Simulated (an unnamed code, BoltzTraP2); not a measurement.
# Strain and the band edges of KLuO2 (invented, CuAu-ordered zincblende type)

What does a small strain do to the gap and valleys of KLuO2 (invented, CuAu-ordered zincblende type)? The cell was relaxed beforehand at this level; its volume lies 29.4 % under that of the starting entry.

Method: DFT LDA, scalar-relativistic, plane waves, PAW, in the unnamed code.

## (1) The structure

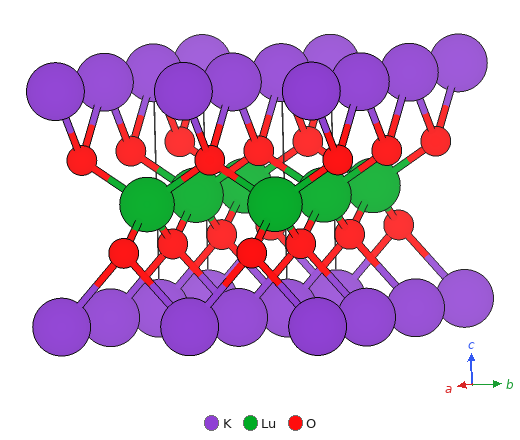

Start, viewed slightly off an axis; potassium purple, lutetium green, oxygen red. 3×2×1 cells are drawn. Some periodic images of atoms are drawn too.

## (2) Tighter thresholds

The runs that follow take small differences, which need a base closer to rest than an ordinary relaxation gives.

File input.yaml:

```yaml
crystal:
  lattice:
    - [3.4857431978, 0.0, 0.0]
    - [0.0, 3.4857431978, 0.0]
    - [0.0, 0.0, 6.0019001934]
  atoms:
    - { symbol: K, position: [0.0, 0.0, 0.0] }
    - { symbol: Lu, position: [0.5, 0.5, 0.5] }
    - { symbol: O, position: [0.0, 0.5, 0.3124641532] }
    - { symbol: O, position: [0.5, 0.0, 0.6875358468] }
kpoints:
  mp_grid: { grid: [8, 8, 4] }
hamiltonian:
  xc: lda
scf:
  occupations: { method: fixed }
output:
  forces: true
  stress: true
  eigenvalues: true
relax:
  adjacent_minimum: "off"
  f_tol: 0.001
  max_steps: 60
  cell: { stress_tol: 0.01 }
```

Launch:

```
$ dft run input.yaml --threads 2 --pin off --max-ram 5120MiB --backend cpu --events-out ev --progress --plain --runs-dir out
```

Numbers of over 12 decimals in the logs are rounded to 6 here.

The log of the run:

```text
Engine: dft, x86_64-unknown-linux-gnu
Pseudopotentials: kind: paw
Pseudopotential: K, paw, valence charge 9, recommended cutoff 420 eV (normal), K.paw
Pseudopotential: Lu, paw, valence charge 25, recommended cutoff 420 eV (normal), Lu.paw
Pseudopotential: O, paw, valence charge 6, recommended cutoff 420 eV (normal), O.paw
Functional definition: SPW92
  exchange = slater_x
  correlation = pw_c
[...]
F+E_penalty+E_count = -17105.24962189 eV   max|allowed force component| = 1.534e-5 eV/Å   (the final SCF, on the basis selected at the relaxed cell)
  cell:  # Å, volume = 72.9407 Å³
    - [3.486122, 0, 0]
    - [0, 3.486122, 0.0]
    - [0, 0.0, 6.001847]
  atoms:
    - { symbol: K, position: [0, 0, 0.0] }
    - { symbol: Lu, position: [0.500000, 0.500000, 0.5] }
    - { symbol: O, position: [0, 0.500000, 0.312516] }
    - { symbol: O, position: [0.500000, 0, 0.687484] }
[key lines of the parts left out:]
SCF converged after 7 iterations
Free energy (F): -17105.249622 eV
Fermi energy:    6.457832 eV
P = ⅓ Tr σ = 0.0008 GPa (0.008 kbar)
```

Elapsed: 19 s, on 2 threads of AMD EPYC 9R45, shared host; peak memory 0.43 GiB; 23 s of CPU time.

Little changed from the start: no atom moved by 0.005 Å and no cell edge by 0.1 %.

Numbers from this step:

- free energy: -17105.2496 eV
- pressure: 8.33e-4 GPa
- energy per atom: -4276.3124 eV
- volume per atom: 18.24 Å³
- VBM k: -0.5, -0.5, 0
- CBM k: 0, 0, 0
- gap on the ground-state mesh: 2.775 eV
- direct gap on the ground-state mesh: 2.781 eV

## (3) Effective masses

Central differences along 13 directions give the curvature at each extremum. Two step lengths are used, which the caption names.

File input.yaml:

```yaml
crystal:
  lattice:
    - [3.4861215054, 0.0, 0.0]
    - [0.0, 3.4861215054, 0.0]
    - [0.0, 0.0, 6.0018474512]
  atoms:
    - { symbol: K, position: [0.0, 0.0, 0.0] }
    - { symbol: Lu, position: [0.5, 0.5, 0.5] }
    - { symbol: O, position: [0.0, 0.5, 0.3125161673] }
    - { symbol: O, position: [0.5, 0.0, 0.6874838327] }
kpoints:
  mp_grid: { grid: [8, 8, 4] }
hamiltonian:
  xc: lda
scf:
  occupations: { method: gaussian, width: 0.01 }
  n_extra_bands: 10
output:
  eigenvalues: true
  eigenstates:
    kpoints:
      - [0.0, 0.0, 0.0]
      - [0.004438668, 0.0, 0.0]
      - [0.0, 0.004438668, 0.0]
      - [0.0, 0.0, 0.00764179]
      - [0.003138612, 0.003138612, 0.0]
      - [0.003138612, -0.003138612, 0.0]
      - [0.003138612, 0.0, 0.005403561]
      - [0.003138612, 0.0, -0.005403561]
      [... 151 more points cut here ...]
checkpoint:
  read: start.run
  write: ck
  compress: false
  write_wavefunctions: false
  write_every: 100000
```

The log of the run:

```text
[...]
Crystal: 4 atoms, lattice volume = 72.941 Å³
Basis set: ecut = 420 eV, 1409 PW (Γ)
Bands: 33, of which v1, the nominal top of the filled ones, is band 23 counted from 1 (22 counted from 0)
Symmetry: 8 space group operations
[...]
k-points: 45 of 256 (time reversal used)
[...]
--- Band table (eV; the first three rows and the last of 45) ---
  k-point 0: bands = [... 19 lower, 5.4629, 5.4629, 6.4518, 6.4518, 9.2330, 11.7051, 12.7508, 13.9429, ... 6 higher]
  k-point 1: bands = [... 19 lower, 5.4767, 5.4767, 6.4128, 6.4128, 9.6943, 11.7301, 12.4460, 13.5020, ... 6 higher]
  k-point 2: bands = [... 19 lower, 5.4921, 5.4921, 6.3725, 6.3725, 10.7225, 10.8547, 12.6712, 12.9360, ... 6 higher]
  k-point 44: bands = [... 19 lower, 5.5563, 6.1099, 6.2692, 6.2692, 11.1290, 11.1290, 11.7053, 13.8499, ... 6 higher]
[key lines of the parts left out:]
SCF converged after 2 iterations
Free energy (F): -17105.249622 eV
Fermi energy:    7.845424 eV
```

Run time: 12 s. Hardware: 2 threads; peak memory 0.5 GiB; 18 s of CPU time.

This step gave:

* gap: 2.775 eV
* least direct gap at the extrema: 2.781 eV

Principal masses from central differences at 0.008 and 0.03 1/Å; none where several bands meet, where no mass tensor could be fitted or where the gap at the point is too small for a parabola. Band extrema:

| band | point | k1 | k2 | k3 | valleys in the zone | degeneracy | E - E_VBM (eV) | direct gap there (eV) | m1 (m_e) | m2 (m_e) | m3 (m_e) | DOS mass of one valley (m_e) | conductivity mass (m_e) | non-parabolicity (1/eV) |
| --- | --- | --- | --- | --- | --- | --- | --- | --- | --- | --- | --- | --- | --- | --- |
| conduction | Γ | 0 | 0 | 0 | 1 | 1 | 2.775 | 2.781 | 0.427 | 0.427 | 0.525 | 0.457 | 0.455 | - |
| valence | M | -0.5 | -0.5 | 0 | 1 | 1 | 0 | 4.748 | 1.36 | 5.68 | 5.68 | 3.53 | 2.76 | - |
| valence | Γ | 0 | 0 | 0 | 1 | 2 | -0.006 | 2.781 | - | - | - | - | - | - |

The refined gap is 2.775 eV, within a few meV of the value on the ground-state mesh. Spin–orbit coupling is left out, and with these heavy atoms it can move the edges and change the masses.

## (4) Strained cell: uniform, +0.5 %

Uniform scaling of the cell gives the volume potentials and the stiffness against it.

The cell differs from the one that the last finished run ended in (a 3.486 → 3.504 Å, b 3.486 → 3.504 Å, c 6.002 → 6.032 Å).

File input.yaml:

```yaml
crystal:
  lattice:
    - [3.5035521129, 0.0, 0.0]
    - [0.0, 3.5035521129, 0.0]
    - [0.0, 0.0, 6.0318566885]
  atoms:
    - { symbol: K, position: [0.0, 0.0, 0.0] }
    - { symbol: Lu, position: [0.5, 0.5, 0.5] }
    - { symbol: O, position: [0.0, 0.5, 0.3125161673] }
    - { symbol: O, position: [0.5, 0.0, 0.6874838327] }
kpoints:
  mp_grid: { grid: [6, 6, 4] }
hamiltonian:
  xc: lda
scf:
  occupations: { method: gaussian, width: 0.01 }
  n_extra_bands: 7
output:
  forces: true
  stress: true
  eigenvalues: true
  eigenstates: { kpoints: [[0.0, 0.0, 0.0], [0.5, 0.5, 0.0]] }
  write_potential: true
  volumetric_format: npy
relax:
  adjacent_minimum: "off"
  f_tol: 0.002
  max_steps: 30
```

The log of the run:

```text
[...]
k-point 29: bands = [... 19 lower, 5.3952, 5.9582, 6.1107, 6.1107, 10.9511, 10.9511, 11.5002, 13.7001, ... 3 higher]
--- Relaxed structure (4 steps of the walk, 4 accepted, 0 SCFs on fresh bases) ---
  F+E_penalty+E_count = -17105.24613865 eV   max|allowed force component| = 2.250e-5 eV/Å
  atoms:
    - { symbol: K, position: [0, 0.0, 0.0] }
    - { symbol: Lu, position: [0.5, 0.5, 0.5] }
    - { symbol: O, position: [0, 0.5, 0.313940] }
    - { symbol: O, position: [0.5, 0.0, 0.686060] }
[key lines of the parts left out:]
SCF converged after 2 iterations
Free energy (F): -17105.246139 eV
Fermi energy:    7.658523 eV
P = ⅓ Tr σ = -1.0002 GPa (-10.002 kbar)
```

Elapsed: 11 s, on 2 threads; peak memory 0.4 GiB.

The steps of the relaxation:

```
step  energy less that of the first step (eV)  largest force component (eV/Å)
   1                                   0.0000                          0.1236
   2                                  -0.0010                          0.0204
   3                                  -0.0011                          0.0000
   4                                  -0.0011                          0.0000
```

The run keeps the 8 symmetry operations that it works with, so distortions that break them were not tested.

The relaxed structure:

```xyz
4
Lattice="3.5036 0.0000 0.0000 0.0000 3.5036 0.0000 0.0000 0.0000 6.0319" Properties=species:S:1:pos:R:3 pbc="T T T"
K     0.0000    0.0000    0.0000
Lu    1.7518    1.7518    3.0159
O     0.0000    1.7518    1.8936
O     1.7518    0.0000    4.1382
```

A gap read on the k-mesh alone can miss the band edges.

From the run's Fermi level; bands 1 to 23 are filled. Levels at the listed points:

| k1 | k2 | k3 | band 21 (eV) | band 22 (eV) | band 23 (eV) | band 24 (eV) | band 25 (eV) | band 26 (eV) |
| --- | --- | --- | --- | --- | --- | --- | --- | --- |
| 0 | 0 | 0 | -2.369 | -1.365 | -1.365 | 1.364 | 3.885 | 4.907 |
| 0.5 | 0.5 | 0 | -1.559 | -1.559 | -1.364 | 3.37 | 3.37 | 3.881 |

The pressure is -1.00 GPa.

## (5) Strained cell: uniform, -0.5 %

The same strain reversed: the difference of the two runs gives the linear term.

The cell differs from the one that the last finished run ended in (a 3.504 → 3.469 Å, b 3.504 → 3.469 Å, c 6.032 → 5.972 Å).

input.yaml, as its differences from that of step 4:

```diff
@@ -2,5 +2,5 @@
   lattice:
-    - [3.5035521129, 0.0, 0.0]
-    - [0.0, 3.5035521129, 0.0]
-    - [0.0, 0.0, 6.0318566885]
+    - [3.4686908978, 0.0, 0.0]
+    - [0.0, 3.4686908978, 0.0]
+    - [0.0, 0.0, 5.971838214]
   atoms:
```

The log of the run:

```text
[...]
Crystal: 4 atoms, lattice volume = 71.852 Å³
Basis set: ecut = 420 eV, 1407 PW (Γ)
Bands: 30, of which v1, the nominal top of the filled ones, is band 23 counted from 1 (22 counted from 0)
Symmetry: 8 space group operations
[...]
k-points: 30 of 144 (time reversal used)
[...]
k-point 29: bands = [... 19 lower, 5.7378, 6.2671, 6.4318, 6.4318, 11.3114, 11.3114, 11.9138, 14.0042, ... 3 higher]
--- Relaxed structure (4 steps of the walk, 4 accepted, 0 SCFs on fresh bases) ---
  F+E_penalty+E_count = -17105.24603642 eV   max|allowed force component| = 1.332e-4 eV/Å
  atoms:
    - { symbol: K, position: [0, 0.0, 0.0] }
    - { symbol: Lu, position: [0.5, 0.5, 0.5] }
    - { symbol: O, position: [0, 0.5, 0.311114] }
    - { symbol: O, position: [0.5, 0.0, 0.688886] }
[key lines of the parts left out:]
SCF converged after 3 iterations
Free energy (F): -17105.246036 eV
Fermi energy:    8.037376 eV
P = ⅓ Tr σ = 1.0741 GPa (10.741 kbar)
```

Elapsed: 10 s, on 2 threads; peak memory 0.4 GiB.

Relaxation path:

| step | energy less that of the first step (eV) | largest force component (eV/Å) |
| --- | --- | --- |
| 1 | 0.0000 | 0.1291 |
| 2 | -0.0011 | 0.0175 |
| 3 | -0.0011 | 0.0001 |
| 4 | -0.0011 | 0.0001 |

Forces are held to the 8 operations that the run works with; a distortion that breaks them can't arise in this run.

The relaxed structure:

```xyz
4
Lattice="3.4687 0.0000 0.0000 0.0000 3.4687 0.0000 0.0000 0.0000 5.9718" Properties=species:S:1:pos:R:3 pbc="T T T"
K     0.0000    0.0000    0.0000
Lu    1.7343    1.7343    2.9859
O     0.0000    1.7343    1.8579
O     1.7343    0.0000    4.1139
```

From the run's Fermi level; bands 1 to 23 are filled. Levels at the listed points:

```csv
k1,k2,k3,band 21 (eV),band 22 (eV),band 23 (eV),band 24 (eV),band 25 (eV),band 26 (eV)
0,0,0,-2.397,-1.422,-1.422,1.411,3.833,4.901
0.5,0.5,0,-1.613,-1.613,-1.411,3.35,3.35,3.945
```

The pressure is 1.07 GPa.

## (6) Strained cell: along x, +0.5 %

A stretch along x gives the potentials and stresses for that axis.

The cell differs from the one that the last finished run ended in (a 3.469 → 3.504 Å, b 3.469 → 3.486 Å, c 5.972 → 6.002 Å).

input.yaml, as its differences from that of step 5:

```diff
@@ -2,5 +2,5 @@
   lattice:
-    - [3.4686908978, 0.0, 0.0]
-    - [0.0, 3.4686908978, 0.0]
-    - [0.0, 0.0, 5.971838214]
+    - [3.5035521129, 0.0, 0.0]
+    - [0.0, 3.4861215054, 0.0]
+    - [0.0, 0.0, 6.0018474512]
   atoms:
```

The log of the run:

```text
[...]
Crystal: 4 atoms, lattice volume = 73.305 Å³
Basis set: ecut = 420 eV, 1417 PW (Γ)
Bands: 30, of which v1, the nominal top of the filled ones, is band 23 counted from 1 (22 counted from 0)
Symmetry: 4 space group operations
[...]
k-points: 48 of 144 (time reversal used)
[...]
k-point 47: bands = [... 19 lower, 5.5023, 6.0593, 6.2089, 6.2273, 11.0565, 11.0706, 11.6364, 13.8094, ... 3 higher]
--- Relaxed structure (4 steps of the walk, 4 accepted, 0 SCFs on fresh bases) ---
  F+E_penalty+E_count = -17105.24890493 eV   max|allowed force component| = 1.180e-4 eV/Å
  atoms:
    - { symbol: K, position: [0, 0, -0.000374667] }
    - { symbol: Lu, position: [0.5, 0.500000, 0.499626] }
    - { symbol: O, position: [0, 0.500000, 0.313396] }
    - { symbol: O, position: [0.5, 0, 0.687353] }
[key lines of the parts left out:]
SCF converged after 5 iterations
Free energy (F): -17105.248905 eV
Fermi energy:    7.783994 eV
P = ⅓ Tr σ = -0.3322 GPa (-3.322 kbar)
```

It took 15 s on 2 threads; peak memory 0.43 GiB.

The steps of the relaxation:

```csv
step,energy less that of the first step (eV),largest force component (eV/Å)
1,0.0000,0.0906
2,-0.0003,0.0137
3,-0.0003,0.0099
4,-0.0003,0.0001
```

Forces are held to the 4 operations that the run works with; a distortion that breaks them can't arise in this run.

The relaxed structure:

```xyz
4
Lattice="3.5036 0.0000 0.0000 0.0000 3.4861 0.0000 0.0000 0.0000 6.0018" Properties=species:S:1:pos:R:3 pbc="T T T"
K     0.0000    0.0000   -0.0022
Lu    1.7518    1.7431    2.9987
O     0.0000    1.7431    1.8810
O     1.7518    0.0000    4.1254
```

From the run's Fermi level; bands 1 to 23 are filled. Levels at the listed points:

```
 k1   k2  k3  band 21 (eV)  band 22 (eV)  band 23 (eV)  band 24 (eV)  band 25 (eV)  band 26 (eV)
  0    0   0        -2.378        -1.402        -1.376         1.376         3.869         4.915
0.5  0.5   0        -1.584        -1.569        -1.379         3.346         3.369         3.897
```

## (7) Strained cell: along x, -0.5 %

The same strain reversed: the difference of the two runs gives the linear term.

The cell differs from the one that the last finished run ended in (a 3.504 → 3.469 Å).

input.yaml, as its differences from that of step 6:

```diff
@@ -2,3 +2,3 @@
   lattice:
-    - [3.5035521129, 0.0, 0.0]
+    - [3.4686908978, 0.0, 0.0]
     - [0.0, 3.4861215054, 0.0]
```

The log of the run:

```text
[...]
Crystal: 4 atoms, lattice volume = 72.576 Å³
Basis set: ecut = 420 eV, 1409 PW (Γ)
Bands: 30, of which v1, the nominal top of the filled ones, is band 23 counted from 1 (22 counted from 0)
Symmetry: 4 space group operations
[...]
k-points: 48 of 144 (time reversal used)
[...]
k-point 47: bands = [... 19 lower, 5.6214, 6.1614, 6.3112, 6.3301, 11.1888, 11.2021, 11.7741, 13.8907, ... 3 higher]
--- Relaxed structure (5 steps of the walk, 5 accepted, 0 SCFs on fresh bases) ---
  F+E_penalty+E_count = -17105.24896059 eV   max|allowed force component| = 1.031e-4 eV/Å
  atoms:
    - { symbol: K, position: [0.0, 0.0, 0.000373492] }
    - { symbol: Lu, position: [0.5, 0.5, 0.500376] }
    - { symbol: O, position: [0.0, 0.5, 0.311643] }
    - { symbol: O, position: [0.5, 0.0, 0.687607] }
[key lines of the parts left out:]
SCF converged after 4 iterations
Free energy (F): -17105.248961 eV
Fermi energy:    7.914776 eV
P = ⅓ Tr σ = 0.3382 GPa (3.382 kbar)
```

Elapsed: 20 s, on 2 threads; peak memory 0.43 GiB; 28 s of CPU time.

Relaxation path:

```
step  energy less that of the first step (eV)  largest force component (eV/Å)
   1                                   0.0000                          0.0946
   2                                  -0.0003                          0.0139
   3                                  -0.0004                          0.0083
   4                                  -0.0004                          0.0058
   5                                  -0.0004                          0.0001
```

The run keeps the 4 symmetry operations that it works with, so distortions that break them were not tested.

Final coordinates:

```
K Lu O
1.0
     3.46869    0.00000    0.00000
     0.00000    3.48612    0.00000
     0.00000    0.00000    6.00185
K Lu O
1 1 2
Direct
  0.00000 0.00000 0.00037
  0.50000 0.50000 0.50038
  0.00000 0.50000 0.31164
  0.50000 0.00000 0.68761
```

From the run's Fermi level; bands 1 to 23 are filled. Levels at the listed points:

```
 k1   k2  k3  band 21 (eV)  band 22 (eV)  band 23 (eV)  band 24 (eV)  band 25 (eV)  band 26 (eV)
  0    0   0        -2.385        -1.418        -1.392         1.392         3.843         4.888
0.5  0.5   0         -1.61        -1.594        -1.403         3.345         3.367         3.922
```

First to last step the energy falls by 0.000 eV; the largest move, 0.005 Å, is that of O3.

[end of part 1 of 2]

[Launcher and loader lines and one remark on files are left out of these logs.]

[Logs are printed without paths, hosts, clocks, repeated set-up lines and the standing remarks that a program may print on its own settings, such as how far it seeks lower states.]

[Hosts, paths, dates, database ids (printed as entryN), source tags and the programs' standing remarks are cut or masked in the printed files.]
